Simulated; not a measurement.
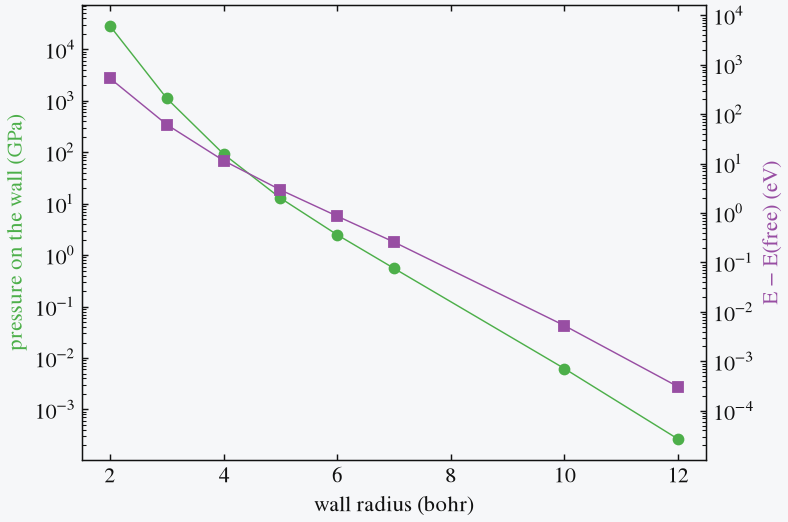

Bk⁺ (Z = 97, 96 electrons); electrons: [Rn] 5f9 7s1 (high spin). It is put inside a hard spherical wall of varying radius. All numbers are computed, not measured: scalar-relativistic Kohn-Sham, PBE, spin-polarised, spherical densities, finite nucleus (the in-house radial solver). The plot shows the pressure on the wall (left axis) and the energy above the free species (right axis).

Read the pressure and the energy cost of confinement.

Answer. The pressure grows from 0.00027 GPa at 12 bohr through 2.5 GPa at 6 bohr to 28000 GPa at 2 bohr, and the energy above the free species from 0.000306 eV through 0.865 eV to 531.5 eV. The pressure is −dE/dV with V = 4πR³/3.

Cost: 11 timed runs behind this took 0.38 to 0.5 s of wall time each (median 0.45 s), on one thread (processor not recorded).
